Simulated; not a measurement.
## Geometry relaxation, with input and output: RbPaO$_{2}$ (part 1 of 2)

- system: RbPaO$_{2}$ (R-3m, 4 atoms in the cell)
- method: DFT LDA, scalar-relativistic, plane waves, PAW, spin-polarised

The structure was built on a prototype by a generator; it need not be a known phase. It belongs to a series of runs on one base structure; here: volume 16.409 Å³/atom.

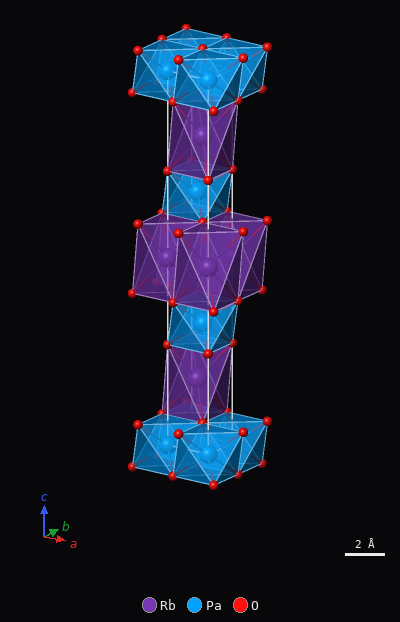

Figure 1. The structure as given in the input (polyhedral view of the cell 3 times as large as that of the calculation, set on its symmetry axes, seen slightly off an axis; polyhedra are completed across the faces of the cell).

### The input
```yaml
crystal:
  lattice:
    - [1.6968567421, 0.9796806966, 6.5806926739]
    - [-1.6968567421, 0.9796806966, 6.5806926739]
    - [0.0, -1.9593613938, 6.5806926738]
  atoms:
    - { symbol: Rb, position: [0.5, 0.5, 0.5] }
    - { symbol: Pa, position: [0.0, 0.0, 0.0], spin: 0.05 }
    - { symbol: O, position: [0.2681857528, 0.2681857528, 0.2681857528] }
    - { symbol: O, position: [0.7318142472, 0.7318142472, 0.7318142472] }
basis:
  ecutwfc: 420
  ecutrho_ratio: 4
kpoints:
  mp_grid: { grid: [10, 10, 10] }
hamiltonian:
  xc: lda
scf:
  occupations: { method: gaussian, width: 0.05 }
output:
  forces: true
  stress: true
  eigenvalues: true
  populations: true
magnetization:
  spin_polarized: true
relax:
  f_tol: 0.01
  max_steps: 40
  cell: { stress_tol: 0.1, fix: [volume] }
```

Launched with:
```bash
dft run input.yaml --threads 4 --pin off --max-ram 4096MiB --backend cpu --events-out ev --progress --plain --runs-dir out
```

### Output
```
Warning: where an SCF of this run starts from atoms to list the orders of its open shells, Pa (site 1, from 0) starts with 1.24 μB on its 5f shell, in the place of the 0.05 μB that the deck gives it: an open f shell starts with all that it can hold by Hund's first rule. To start from spheres of the given moment, type scf.initial_density.shell_occupations: []
basis.fft_grid_basis auto: the FFT boxes are laid along the combinations [[1, 0, -1], [0, 1, -1], [0, 0, 1]] of the cell's own vectors, 3.394, 3.394 and 6.866 Å long. The dense box has 24×24×48 points. Along the cell's own vectors, as sized, it would have 48×48×48, 4.00 times as many. Of the 12 symmetry operations that the crystal satisfies within crystal.symmetry.tolerance (time reversal apart; of a slab, those that keep its plane) the dense box along the cell's own vectors carries 12, and the one as laid loses 8 of those. basis.fft_grid_basis: typed keeps the cell's own vectors: state it where this run's energies or levels are differenced outside the engine with another run's, or held beside a run that keeps those vectors.
Pa: projections on atomic orbitals take those of the free atom [Xe 4f14 5d10] 5f2 6s2 6p6 6d1 7s2, of charge +0.00 (hamiltonian.pseudopotentials.projection_atoms); the dataset's partial waves leave at most 6.5e-5 of an orbital's norm unspanned inside its sphere
band count auto-derived: 27 (N_el = 34.0; filled up to band 17; 22 by the electrons, moments and atoms)
Engine: dft, aarch64-unknown-linux-gnu
Pseudopotentials: kind: paw
Pseudopotential: Rb, paw, valence charge 9, recommended cutoff 420 eV (normal), Rb.paw
Pseudopotential: Pa, paw, valence charge 13, recommended cutoff 420 eV (normal), Pa.paw
Pseudopotential: O, paw, valence charge 6, recommended cutoff 420 eV (normal), O.paw
Functional definition: SPW92
  exchange = slater_x
  correlation = pw_c
Crystal: 4 atoms, lattice volume = 65.638 Å³
Basis set: ecut = 420 eV, 1269 PW (Γ), FFT grids on a1−a3, a2−a3, a3
Bands: 27, of which v1, the nominal top of the filled ones, is band 17 counted from 1 (16 counted from 0)
Symmetry: 12 space group operations
Space group: R-3m (ITA 166), of the structure as read, at distance tolerance 4.0e-5 Å
Magnetic group: BNS 166.97 (UNI 1327), of the structure as read, at distance tolerance 4.0e-5 Å
k-points: 116 of 1000
Non-local potential: Rb, projectors of the file, l = 0: 3, l = 1: 2, l = 2: 2
Non-local potential: Pa, projectors of the file, l = 0: 3, l = 1: 2, l = 2: 2, l = 3: 3
Non-local potential: O, projectors of the file, l = 0: 2, l = 1: 2, l = 2: 1
PAW form: soft (Blöchl's): semilocal exchange-correlation on the pseudo side does not see the compensation charge
PAW frozen core: Rb, regenerated for the run's functional, and the local potential with it (the file was generated under x = pbe(κ = 0.804, μ = 0.2195149727645171), c = pbe(β = 0.06672455060314922))
PAW frozen core: Pa, regenerated for the run's functional, and the local potential with it (the file was generated under x = pbe(κ = 0.804, μ = 0.2195149727645171), c = pbe(β = 0.06672455060314922))
PAW frozen core: O, regenerated for the run's functional, and the local potential with it (the file was generated under x = pbe(κ = 0.804, μ = 0.2195149727645171), c = pbe(β = 0.06672455060314922))
PAW one-centre angular grid: Rb, 110 points (default); XC on 64 Gauss nodes
PAW one-centre angular grid: Pa, 590 points (default); XC on 64 Gauss nodes
PAW one-centre angular grid: O, 110 points (default); XC on 64 Gauss nodes
Initial density: superposition of atomic densities (chi_scale 0.1, normalization cell, long waves kept (reshape's long-wave potential 0.18 eV rms))
Starting moments: Σ|m| = 0.05 μB on 1 of 4 sites
Initial wavefunctions: pseudopotential atomic-orbital guess
Functional: x = slater, c = lda
SCF iter   1: F=—  HF=-17565.538360 eV  |F-HF|=—  |Δ(HF+E_count)|=         —  Δρ=5.43e-2 (↑5.43e-2 ↓4.93e-2)  dr2=3.45e0  dr2_m=7.53e-1  M=0.100 μB ∫|m|=0.155 μB  β_m=0.30  ethr=3.10e-3  ⟨swp⟩=6.7  Hψ=33134  notcnv=0
Mixer restart at iter 1: flushing history
preconditioner: auto → Kerker (q_TF=auto, 2.445 Å⁻¹)  [metal: Δε(μ)=0.004 eV  Ē_g=13.128 eV  σ=0.050 eV  W_gap=0.04  n_scr=16 (ndim 8)  ℏωp=25.1 eV  f_vac=0.000  D(μ)=2.17/eV (n_scr^D=16)]
spin=Collinear: Kerker preconditioning applied to the charge; magnetization (m = ρ↑ − ρ↓) channel mixes plain (no charge-response kernel on spin).
SCF iter   2: F=—  HF=-17564.929769 eV  |F-HF|=—  |Δ(HF+E_count)|=   6.09e-1  Δρ=3.23e-2 (↑3.23e-2 ↓2.74e-2)  dr2=9.24e-1  dr2_m=3.68e-1  M=0.102 μB ∫|m|=0.142 μB  β_m=0.47  ethr=3.10e-3  ⟨swp⟩=2.0  Hψ=11191  notcnv=0  defer=586
SCF iter   3: F=—  HF=-17564.733968 eV  |F-HF|=—  |Δ(HF+E_count)|=   1.96e-1  Δρ=1.07e-2 (↑1.07e-2 ↓9.88e-3)  dr2=1.89e-1  dr2_m=4.27e-2  M=0.069 μB ∫|m|=0.091 μB  β_m=0.60  ethr=2.72e-3  ⟨swp⟩=2.9  Hψ=10792  notcnv=0  defer=586
SCF iter   4: F=—  HF=-17564.704958 eV  |F-HF|=—  |Δ(HF+E_count)|=   2.90e-2  Δρ=2.46e-3 (↑2.46e-3 ↓2.32e-3)  dr2=2.97e-2  dr2_m=1.03e-4  M=0.025 μB ∫|m|=0.033 μB  β_m=0.80  ethr=5.56e-4  ⟨swp⟩=2.1  Hψ=10729  notcnv=0  defer=591
SCF iter   5: F=—  HF=-17564.713198 eV  |F-HF|=—  |Δ(HF+E_count)|=   8.24e-3  Δρ=9.08e-4 (↑9.08e-4 ↓5.94e-4)  dr2=1.99e-3  dr2_m=2.60e-5  M=-0.004 μB ∫|m|=0.004 μB  β_m=0.90  ethr=8.72e-5  ⟨swp⟩=2.1  Hψ=11139  notcnv=0  defer=591
SCF iter   6: F=—  HF=-17564.713385 eV  |F-HF|=—  |Δ(HF+E_count)|=   1.88e-4  Δρ=2.32e-4 (↑2.32e-4 ↓2.06e-4)  dr2=2.95e-4  dr2_m=3.15e-7  M=-0.001 μB ∫|m|=0.002 μB  β_m=0.95  ethr=5.85e-6  ⟨swp⟩=2.1  Hψ=12368  notcnv=0  defer=573
SCF iter   7: F=—  HF=-17564.713303 eV  |F-HF|=—  |Δ(HF+E_count)|=   8.18e-5  Δρ=7.77e-5 (↑7.77e-5 ↓7.54e-5)  dr2=1.88e-5  dr2_m=1.88e-8  M=-0.000 μB ∫|m|=0.000 μB  β_m=0.98  ethr=8.67e-7  ⟨swp⟩=2.1  Hψ=9963  notcnv=0  defer=584
SCF iter   8: F=—  HF=-17564.713328 eV  |F-HF|=—  |Δ(HF+E_count)|=   2.43e-5  Δρ=3.29e-5 (↑2.42e-5 ↓3.29e-5)  dr2=2.53e-6  dr2_m=2.14e-8  M=-0.000 μB ∫|m|=0.000 μB  β_m=0.99  ethr=5.54e-8  ⟨swp⟩=2.0  Hψ=10097  notcnv=0  defer=577
SCF iter   9: F=—  HF=-17564.713331 eV  |F-HF|=—  |Δ(HF+E_count)|=   3.02e-6  Δρ=7.34e-6 (↑6.84e-6 ↓7.34e-6)  dr2=3.76e-7  dr2_m=1.70e-10  M=-0.000 μB ∫|m|=0.000 μB  β_m=0.99  ethr=7.44e-9  ⟨swp⟩=2.0  Hψ=10240  notcnv=0  defer=571
SCF iter  10: F=—  HF=-17564.713331 eV  |F-HF|=—  |Δ(HF+E_count)|=   1.83e-8  Δρ=2.53e-6 (↑1.95e-6 ↓2.53e-6)  dr2=2.38e-8  dr2_m=1.02e-9  M=-0.000 μB ∫|m|=0.000 μB  β_m=1.00  ethr=1.11e-9  ⟨swp⟩=2.8  Hψ=9951  notcnv=0  defer=571
SCF iter  11: F=-17564.713331 eV  HF=-17564.713331 eV  |F-HF|=1.35e-9  |Δ(HF+E_count)|=   1.58e-9  Δρ=1.06e-6 (↑8.07e-7 ↓1.06e-6)  dr2=1.92e-9  dr2_m=2.30e-11  M=-0.000 μB ∫|m|=0.000 μB  ethr=7.00e-11  ⟨swp⟩=8.7  Hψ=27868  notcnv=0
WARN: the starting moments were not kept: the SCF closed with an absolute magnetisation of 2.0e-5 μB, where they sum to 0.05 μB in size (1 site). That is at most 0.1 of that sum. Measured as dr2_m measures the in/out step, that magnetisation stands 8.6e-11 eV from none, at or under the dr2_threshold of 1.0e-7 eV: it is no larger than a step whose dr2_m would equal this threshold. The system may hold no moment; this SCF shows only that its start led to no more than that. To try another start: raise the starting moments (crystal.atoms[].spin, magnetization.per_species, magnetization.initial_magnetization, or on a non-collinear deck that types none of these the spinor_matrix: blocks that start its atoms; where the total moment is fixed, keep their sum and leave initial_magnetization as it is; typed ones take the place of any that the run laid by itself, positive ones on a crystal's lanthanoids without a Hubbard term where scf.initial_density.shell_occupations: [] is typed) or, if the notice of its spin-set hold's release reads "site moments contracting" or "site moments show no strong build", lengthen the hold (scf.mixing.spin_hold: { on: { confirm: 4 } }). Each may lead to a state that holds a moment. A second SCF, from the converged charge density, with the starting moments and any scf.initial_density.shell_occupations laid on it anew, would have followed, and was not run: the deck does not ask for one (magnetization.retry_lost_moments is false, the default). To let it run, set magnetization.retry_lost_moments: true and run the deck again, where that key's refused combinations let it; where memory then withholds it, that run's warning says so.
SCF 1 converged in 11 iterations: F = -17564.713331 eV  dr2 = 1.92e-9
  greatest PAW one-centre occupation: 0.986 electrons in one spin orbital (limit 2), on the Pa atom at site 1 (counted from 0), in its partial waves of l = 0
relax step   1: F+E_penalty+E_count = -17564.71333077 eV  Δ(F+E_penalty+E_count) = +0.000e0 eV  max|allowed force component| = 1.355e-2 eV/Å  Δτ_max = 0.0000 Å  P = -0.059 GPa  Ω = 65.638 Å³  fix = [volume]  reactions: volume -0.059 GPa  (11 SCF iters, dr2 threshold 1.00e-7 eV, accepted)
Basis set: ecut = 420 eV, 1271 PW (Γ), FFT grids on a1−a3, a2−a3, a3
Initial density: handed on by an earlier stage of this run
Starting moments: Σ|m| = 0.05 μB on 1 of 4 sites; this step starts from the density that it was given
Initial wavefunctions: those handed on with the density
iter 1 solved again at ethr=5.48e-8 eV; its pass at ethr=3.10e-3 eV (dr2=1.86e-5 eV) is discarded
SCF iter   1: F=—  HF=-17564.713327 eV  |F-HF|=—  |Δ(HF+E_count)|=         —  Δρ=8.62e-5 (↑8.61e-5 ↓8.62e-5)  dr2=1.94e-5  dr2_m=6.86e-11  M=-0.000 μB ∫|m|=0.000 μB  β_m=0.65  ethr=5.48e-8  ⟨swp⟩=2.0  Hψ=29585  notcnv=0
preconditioner: auto → Kerker (q_TF=auto, 2.445 Å⁻¹)  [metal: Δε(μ)=0.009 eV  Ē_g=12.949 eV  σ=0.050 eV  W_gap=0.10  n_scr=16 (ndim 8)  ℏωp=25.1 eV  f_vac=0.000  D(μ)=2.78/eV (n_scr^D=28)]
spin=Collinear: Kerker preconditioning applied to the charge; magnetization (m = ρ↑ − ρ↓) channel mixes plain (no charge-response kernel on spin).
SCF iter   2: F=—  HF=-17564.713324 eV  |F-HF|=—  |Δ(HF+E_count)|=   3.17e-6  Δρ=3.76e-5 (↑3.76e-5 ↓3.75e-5)  dr2=7.02e-6  dr2_m=2.43e-11  M=-0.000 μB ∫|m|=0.000 μB  β_m=0.65  ethr=5.48e-8  ⟨swp⟩=2.3  Hψ=7889  notcnv=0
SCF iter   3: F=—  HF=-17564.713324 eV  |F-HF|=—  |Δ(HF+E_count)|=   6.56e-8  Δρ=2.13e-5 (↑2.13e-5 ↓2.13e-5)  dr2=2.05e-6  dr2_m=3.82e-12  M=-0.000 μB ∫|m|=0.000 μB  β_m=0.64  ethr=2.06e-8  ⟨swp⟩=2.0  Hψ=7529  notcnv=0
SCF iter   4: F=—  HF=-17564.713324 eV  |F-HF|=—  |Δ(HF+E_count)|=   5.64e-8  Δρ=1.14e-5 (↑1.14e-5 ↓1.13e-5)  dr2=5.75e-7  dr2_m=8.19e-13  M=-0.000 μB ∫|m|=0.000 μB  β_m=0.82  ethr=6.03e-9  ⟨swp⟩=2.2  Hψ=8640  notcnv=0
SCF iter   5: F=—  HF=-17564.713324 eV  |F-HF|=—  |Δ(HF+E_count)|=   1.05e-7  Δρ=2.57e-6 (↑2.57e-6 ↓2.57e-6)  dr2=2.42e-8  dr2_m=2.76e-14  M=0.000 μB ∫|m|=0.000 μB  β_m=0.91  ethr=1.69e-9  ⟨swp⟩=2.0  Hψ=10224  notcnv=0
SCF iter   6: F=—  HF=-17564.713324 eV  |F-HF|=—  |Δ(HF+E_count)|=   6.12e-9  Δρ=6.75e-7 (↑6.75e-7 ↓6.75e-7)  dr2=1.29e-9  dr2_m=1.30e-15  M=0.000 μB ∫|m|=0.000 μB  β_m=0.96  ethr=7.12e-11  ⟨swp⟩=2.0  Hψ=10047  notcnv=0
SCF iter   7: F=-17564.713324 eV  HF=-17564.713324 eV  |F-HF|=5.44e-9  |Δ(HF+E_count)|=   3.08e-9  Δρ=1.22e-6 (↑1.22e-6 ↓1.22e-6)  dr2=6.29e-9  dr2_m=3.47e-17  M=0.000 μB ∫|m|=0.000 μB  ethr=3.81e-12  ⟨swp⟩=1.5  Hψ=17201  notcnv=0
the starting moments were not kept: the SCF closed with an absolute magnetisation of 2.9e-9 μB, where they sum to 0.05 μB in size (1 site). That is at most 0.1 of that sum. Measured as dr2_m measures the in/out step, that magnetisation stands 1.1e-18 eV from none, at or under the dr2_threshold of 1.1e-8 eV: it is no larger than a step whose dr2_m would equal this threshold.
SCF 2 converged in 7 iterations: F = -17564.713324 eV  dr2 = 6.29e-9
relax step   2: F+E_penalty+E_count = -17564.71332417 eV  Δ(F+E_penalty+E_count) = +6.603e-6 eV  max|allowed force component| = 1.468e-2 eV/Å  Δτ_max = 0.0023 Å  P = +0.056 GPa  Ω = 65.638 Å³  energy of the carried Pulay correction = +3.597e-16 eV  fix = [volume]  (7 SCF iters, dr2 threshold 1.15e-8 eV, rejected (line search))
iter 1 solved again at ethr=9.67e-9 eV; its pass at ethr=3.10e-3 eV (dr2=3.29e-6 eV) is discarded
```

Time and hardware: the LDA fixed-volume relaxation behind this (4 atoms in its input) took 49 s of wall time on 4 threads of Arm Neoverse N1, with a peak memory of 0.63 GiB. The host was shared, and the program was a development build.
